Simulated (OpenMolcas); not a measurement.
# Run report: CoH₁₀O₆ (charge +1), excited-state calculation (part 1 of 4)

CoH₁₀O₆, charge +1, multiplicity 5, computed with MC-PDFT (tOPBE)/ANO-RCC-VDZ, DKH2 (OpenMolcas 26.06).

The geometry comes from this level: GFN2-xTB.

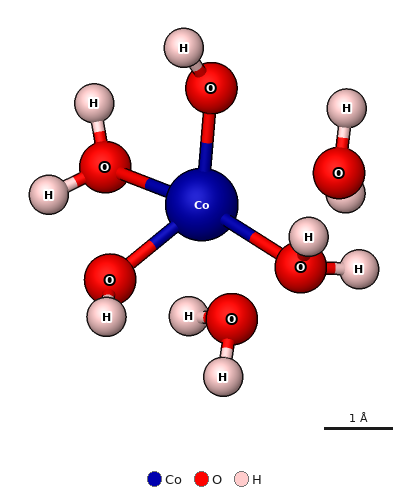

The structure as given in the input (ball-and-stick view, seen at a tilt). Sticks mark near contacts. Bond lengths as drawn: Co–O 1.81 to 2.31 Å and H–O 0.96 to 0.97 Å.

### Input file
```
* CoH10O6 MC-PDFT
&GATEWAY
Coord
17
bohr
Co     0.53358307     0.06254993     0.62446000
O     -0.45852315    -0.32042196     3.87023469
H      0.28247626    -0.35428585     5.51922861
O     -0.25711614    -0.29349336    -3.68171561
H      0.06319244    -2.00679466    -4.21178379
H      0.90644493     0.76135176    -4.60437439
O      3.85266024     0.09208635    -0.38512618
H      4.99675713     1.49050258    -0.48482813
O     -3.77497360     0.58961345     0.00578256
H     -4.61790483     0.03514891     1.52172086
H     -4.49254040    -0.32185815    -1.39507141
O      0.19309222     4.31127787     0.31135128
H      0.42501830     5.26328410     1.84764192
H     -1.47383520     4.70668417    -0.31658582
O      0.84226983    -4.25252629     0.05816577
H      0.35220716    -5.22681239     1.51750677
H      2.62713505    -4.53630646    -0.19662600
Basis=ANO-RCC-VDZ
Group=NoSym
RICD
&SEWARD
&RASSCF
FileOrb=$CurrDir/step2.RasOrb
Spin=5
Nactel=6 0 0
Inactive=39
Ras2=5
CIRoot=5 5 1
OrbListing=Nothing
OrbAppear=Compact
&MCPDFT
KSDFT=T:OPBE
```

Hardware: 1 thread of Arm Neoverse V2, 24 GiB of memory available, shared host.

Launched with:
```bash
export MOLCAS_MEM=1860
pymolcas step6.input > step6.log
```

### Output
```
--- Start Module: gateway ---

                                              &GATEWAY

                       available to each process: 1.9 GB of memory, 1 thread

++    Symmetry information:
      ---------------------

                    Character Table for C1

                             E
                    a        1  x, y, xy, Rz, z, xz, Ry, yz, Rx, I
--

++    Basis set information:
      ----------------------

      Basis set label: CO.ANO-RCC...5S4P2D.

      Electronic valence basis set:
      ------------------
      Associated Effective Charge  27.000000 au
      Associated Actual Charge     27.000000 au
      Nuclear Model: Point charge

      Shell  nPrim  nBasis  Cartesian Spherical Contaminant
         s      21       5        X
         p      15       4        X
         d      10       2                 X

      Basis set label: O.ANO-RCC...3S2P.

      Electronic valence basis set:
      ------------------
      Associated Effective Charge   8.000000 au
      Associated Actual Charge      8.000000 au
      Nuclear Model: Point charge

      Shell  nPrim  nBasis  Cartesian Spherical Contaminant
         s      14       3        X
         p       9       2        X

      Basis set label: H.ANO-RCC...2S.

      Electronic valence basis set:
      ------------------
      Associated Effective Charge   1.000000 au
      Associated Actual Charge      1.000000 au
      Nuclear Model: Point charge

      Shell  nPrim  nBasis  Cartesian Spherical Contaminant
         s       8       2        X

      Basis set label: O.ANO-RCC...3S2P.

      Electronic valence basis set:
      ------------------
      Associated Effective Charge   8.000000 au
      Associated Actual Charge      8.000000 au
      Nuclear Model: Point charge

      Shell  nPrim  nBasis  Cartesian Spherical Contaminant
         s      14       3        X
         p       9       2        X

      Basis set label: H.ANO-RCC...2S.

      Electronic valence basis set:
      ------------------
      Associated Effective Charge   1.000000 au
      Associated Actual Charge      1.000000 au
      Nuclear Model: Point charge

      Shell  nPrim  nBasis  Cartesian Spherical Contaminant
         s       8       2        X

      Basis set label: O.ANO-RCC...3S2P.

      Electronic valence basis set:
      ------------------
      Associated Effective Charge   8.000000 au
      Associated Actual Charge      8.000000 au
      Nuclear Model: Point charge

      Shell  nPrim  nBasis  Cartesian Spherical Contaminant
         s      14       3        X
         p       9       2        X

      Basis set label: H.ANO-RCC...2S.

      Electronic valence basis set:
      ------------------
      Associated Effective Charge   1.000000 au
      Associated Actual Charge      1.000000 au
      Nuclear Model: Point charge

      Shell  nPrim  nBasis  Cartesian Spherical Contaminant
         s       8       2        X

      Basis set label: O.ANO-RCC...3S2P.

      Electronic valence basis set:
      ------------------
      Associated Effective Charge   8.000000 au
      Associated Actual Charge      8.000000 au
      Nuclear Model: Point charge

      Shell  nPrim  nBasis  Cartesian Spherical Contaminant
         s      14       3        X
         p       9       2        X

      Basis set label: H.ANO-RCC...2S.

      Electronic valence basis set:
      ------------------
      Associated Effective Charge   1.000000 au
      Associated Actual Charge      1.000000 au
      Nuclear Model: Point charge

      Shell  nPrim  nBasis  Cartesian Spherical Contaminant
         s       8       2        X

      Basis set label: O.ANO-RCC...3S2P.

      Electronic valence basis set:
      ------------------
      Associated Effective Charge   8.000000 au
      Associated Actual Charge      8.000000 au
      Nuclear Model: Point charge

      Shell  nPrim  nBasis  Cartesian Spherical Contaminant
         s      14       3        X
         p       9       2        X

      Basis set label: H.ANO-RCC...2S.

      Electronic valence basis set:
      ------------------
      Associated Effective Charge   1.000000 au
      Associated Actual Charge      1.000000 au
      Nuclear Model: Point charge

      Shell  nPrim  nBasis  Cartesian Spherical Contaminant
         s       8       2        X

      Basis set label: O.ANO-RCC...3S2P.

      Electronic valence basis set:
      ------------------
      Associated Effective Charge   8.000000 au
      Associated Actual Charge      8.000000 au
      Nuclear Model: Point charge

      Shell  nPrim  nBasis  Cartesian Spherical Contaminant
         s      14       3        X
         p       9       2        X

      Basis set label: H.ANO-RCC...2S.

      Electronic valence basis set:
      ------------------
      Associated Effective Charge   1.000000 au
      Associated Actual Charge      1.000000 au
      Nuclear Model: Point charge

      Shell  nPrim  nBasis  Cartesian Spherical Contaminant
         s       8       2        X
--

++    Molecular structure info:
      -------------------------

                    ************************************************
                    **** Cartesian Coordinates / bohr, angstrom ****
                    ************************************************

     Center  Label                x              y              z                     x              y              z
        1      CO1              0.533583       0.062550       0.624460              0.282360       0.033100       0.330450
        2      O2              -0.458523      -0.320422       3.870235             -0.242640      -0.169560       2.048040
        3      H3               0.282476      -0.354286       5.519229              0.149480      -0.187480       2.920650
        4      O4              -0.257116      -0.293493      -3.681716             -0.136060      -0.155310      -1.948280
        5      H5               0.063192      -2.006795      -4.211784              0.033440      -1.061950      -2.228780
        6      H6               0.906445       0.761352      -4.604374              0.479670       0.402890      -2.436530
        7      O7               3.852660       0.092086      -0.385126              2.038740       0.048730      -0.203800
        8      H8               4.996757       1.490503      -0.484828              2.644170       0.788740      -0.256560
        9      O9              -3.774974       0.589613       0.005783             -1.997630       0.312010       0.003060
       10      H10             -4.617905       0.035149       1.521721             -2.443690       0.018600       0.805260
       11      H11             -4.492540      -0.321858      -1.395071             -2.377350      -0.170320      -0.738240
       12      O12              0.193092       4.311278       0.311351              0.102180       2.281430       0.164760
       13      H13              0.425018       5.263284       1.847642              0.224910       2.785210       0.977730
       14      H14             -1.473835       4.706684      -0.316586             -0.779920       2.490670      -0.167530
       15      O15              0.842270      -4.252526       0.058166              0.445710      -2.250340       0.030780
       16      H16              0.352207      -5.226812       1.517507              0.186380      -2.765910       0.803030
       17      H17              2.627135      -4.536306      -0.196626              1.390220      -2.400510      -0.104050

                    *************************************************
                    **** InterNuclear Distances / bohr, angstrom ****
                    *************************************************

     Atom centers         bohr        angstrom
    3 H3        2 O2      1.808150        0.956832
    8 H8        7 O7      1.809549        0.957572
   11 H11       9 O9      1.818811        0.962473
   10 H10       9 O9      1.820998        0.963631
    6 H6        4 O4      1.821503        0.963898
    5 H5        4 O4      1.821804        0.964057
   16 H16      15 O15
   13 H13      12 O12     1.822168        0.964250
   14 H14      12 O12     1.824636        0.965556
   17 H17      15 O15     1.825156        0.965831
    6 H6        5 H5      2.920246        1.545328
   17 H17      16 H16     2.930929        1.550981
   14 H14      13 H13     2.932461        1.551792
   11 H11      10 H10     2.941232        1.556433
    2 O2        1 CO1     3.415552        1.807432
    7 O7        1 CO1     3.469353        1.835903
   12 O12       1 CO1     4.273834        2.261616
   15 O15       1 CO1     4.363010        2.308806
    9 O9        1 CO1     4.384543        2.320200
    4 O4        1 CO1     4.392621        2.324475
   14 H14       9 O9      4.727518        2.501695
   10 H10       2 O2      4.789823        2.534665
   17 H17       7 O7      4.791604        2.535607
   11 H11       4 O4      4.813353        2.547117
    8 H8        1 CO1     4.815547        2.548278
   15 O15       5 H5      4.886997        2.586088
    3 H3        1 CO1     4.918899        2.602969
   17 H17       1 CO1     5.119240        2.708985
   14 H14       1 CO1     5.146191        2.723247
    9 O9        4 O4      5.172315        2.737071
    9 O9        2 O2      5.173103        2.737488
    7 O7        6 H6      5.189427        2.746127
   10 H10       1 CO1     5.229116        2.767129
    5 H5        1 CO1     5.281355        2.794773
    7 O7        4 O4      5.282654        2.795460
    6 H6        1 CO1     5.288484        2.798545
   15 O15       7 O7      5.304207        2.806866
   13 H13       1 CO1     5.343744        2.827787
   16 H16       1 CO1     5.367288        2.840247
   17 H17       5 H5      5.393860        2.854308
   11 H11       1 CO1     5.430303        2.873593
   12 O12       9 O9      5.448826        2.883395
   16 H16       2 O2      5.501389        2.911210
   15 O15       4 O4      5.556015        2.940117
   11 H11       5 H5      5.614943        2.971300
   12 O12       8 H8      5.627244        2.977809
   12 O12       7 O7      5.628419        2.978431
   15 O15       2 O2      5.628976        2.978726
--

            Nuclear Potential Energy            647.09505656 au

--- Stop Module: gateway /rc=_RC_ALL_IS_WELL_ ---
--- Module gateway spent 1 second ---

--- Start Module: seward ---

                                              &SEWARD

                       available to each process: 1.9 GB of memory, 1 thread

               SEWARD will generate:
                  Multipole Moment integrals up to order  2
                  Kinetic Energy integrals
                  Nuclear Attraction integrals (point charge)
                  One-Electron Hamiltonian integrals
                  Velocity integrals
                  Relativistic Douglas-Kroll-Hess integrals:
                    - Parametrization         : EXP
                    - DKH order of Hamiltonian: 2
                    - DKH order of Properties : 0
                         - multipole moment operators
                         - electric potential operators
                         - contact operators
                  Orbital angular momentum around (  0.2234   0.0335   0.2355 )
                  Velocity quadrupole around (  0.2234   0.0335   0.2355 )
                  Atomic mean-field integrals
                  RI decomposed two-electron repulsion integrals stored Cholesky style
                   - acCD auxiliary basis
                   - CD Threshold:   1.00E-04

                   Integrals are discarded if absolute value <: 1.00E-14
                   Integral cutoff threshold is set to       <: 1.00E-16

            Nuclear Potential Energy            647.09505656 au

      Basis set specifications :
      Symmetry species         a
      Basis functions          101

--- Stop Module: seward /rc=_RC_ALL_IS_WELL_ ---
--- Module seward spent 2 seconds ---

--- Start Module: rasscf ---

                                              &RASSCF

                       available to each process: 1.9 GB of memory, 1 thread

      Header of the ONEINT file:
      --------------------------

      OrdInt status: non-squared

      Cartesian coordinates in angstrom:
      -----------------------------------------------------
      No.  Label        X            Y            Z
      -----------------------------------------------------
       1   CO1        0.28236000   0.03310000   0.33045000
       2   O2        -0.24264000  -0.16956000   2.04804000
       3   H3         0.14948000  -0.18748000   2.92065000
       4   O4        -0.13606000  -0.15531000  -1.94828000
       5   H5         0.03344000  -1.06195000  -2.22878000
       6   H6         0.47967000   0.40289000  -2.43653000
       7   O7         2.03874000   0.04873000  -0.20380000
       8   H8         2.64417000   0.78874000  -0.25656000
       9   O9        -1.99763000   0.31201000   0.00306000
      10   H10       -2.44369000   0.01860000   0.80526000
      11   H11       -2.37735000  -0.17032000  -0.73824000
      12   O12        0.10218000   2.28143000   0.16476000
      13   H13        0.22491000   2.78521000   0.97773000
      14   H14       -0.77992000   2.49067000  -0.16753000
      15   O15        0.44571000  -2.25034000   0.03078000
      16   H16        0.18638000  -2.76591000   0.80303000
      17   H17        1.39022000  -2.40051000  -0.10405000
      -----------------------------------------------------
      Nuclear repulsion energy =  647.09505656

++    Wave function specifications:
      -----------------------------

      Number of closed shell electrons          78
      Number of electrons in active shells       6
      Max number of holes in RAS1 space          0
      Max nr of electrons in RAS3 space          0
      Number of inactive orbitals               39
      Number of active orbitals                  5
      Number of secondary orbitals              57
      Spin quantum number                      2.0
      State symmetry                             1
--

++    Orbital specifications:
      -----------------------

      Symmetry species                           1
                                                 a
      Frozen orbitals                            0
      Inactive orbitals                         39
      Active orbitals                            5
      RAS1 orbitals                              0
      RAS2 orbitals                              5
      RAS3 orbitals                              0
      Secondary orbitals                        57
      Deleted orbitals                           0
      Number of basis functions                101
--

++    CI expansion specifications:
      ----------------------------

      Number of CSFs                             5
      Number of determinants                     5
      Number of root(s) required                 5
      Root chosen for geometry opt.              5
      CI roots used                              1     2     3     4     5
      weights                                0.200 0.200 0.200 0.200 0.200
      highest root included in the CI            5
      max. size of the explicit Hamiltonian      5
--

++    Optimization specifications:
      ----------------------------

      RASSCF algorithm: LK RI/DF
      Maximum number of macro iterations       200
      Maximum number of SX iterations          100
      Threshold for RASSCF energy            1.000E-08
      Threshold for max MO rotation          1.000E-01
      Threshold for max BLB element          1.000E-04
      Level shift parameter                  5.000E-01
      Make Quasi-Newton update
--

      The MO-coefficients are taken from the file:
      step2.RasOrb
      Title: RASSCF average (pseudo-natural) orbitals

      Total molecular charge    1.00

      ************************************************************************************************************************
      *                                            Wave function control section                                             *
      ************************************************************************************************************************

                                         RASSCF iterations: Energy and convergence statistics
                                         ----------------------------------------------------

          iter iter root      energy       change     param      element    value   shift minimum  type update hh:mm:ss
 Nr of preliminary CI iterations:   1
      Total energies have been shifted. Add                -1000.00 au
        1   1    3    0  -846.96007980    0.00E+00   1.17E-06   39  92 1  2.02E-06   0.54   0.00    SX    NO    0:00:00
        2   1    3    0  -846.96007980   -8.57E-11   5.47E-07   39  50 1  1.21E-06   0.54   0.00    SX    NO    0:00:00
        3   1    3    0  -846.96007980   -6.59E-12  -3.42E-07   39  50 1  8.19E-07   0.54   0.00    SX    NO    0:00:00
        4   1    2    0  -846.96007980    3.18E-12  -2.30E-07   39  50 1  5.50E-07   0.54   0.00    SX    NO    0:00:00
      Convergence after  4 iterations
        5   1    2    0  -846.96007980   -1.46E-11  -2.30E-07   39  50 1  3.75E-07   0.54   0.00    SX    NO    0:00:00

      ************************************************************************************************************************
                                                      Wave function printout:
                       occupation of active orbitals, and spin coupling of open shells (u,d: Spin up or down)
      ************************************************************************************************************************

      Note: transformation to natural orbitals
      has been made, which may change the order of the CSFs.

      printout of CI-coefficients larger than  0.05 for root  1
      energy=   -1846.985824
      conf/sym  11111     Coeff  Weight
             2  u2uuu   0.14294 0.02043
             3  uu2uu   0.88158 0.77719
             4  uuu2u   0.15929 0.02537
             5  uuuu2   0.41900 0.17556
```

The OpenMolcas run behind this (17 atoms in its input) took 27 s (wall time) on one thread of Arm Neoverse V2. The machine was shared, so the time is rough.
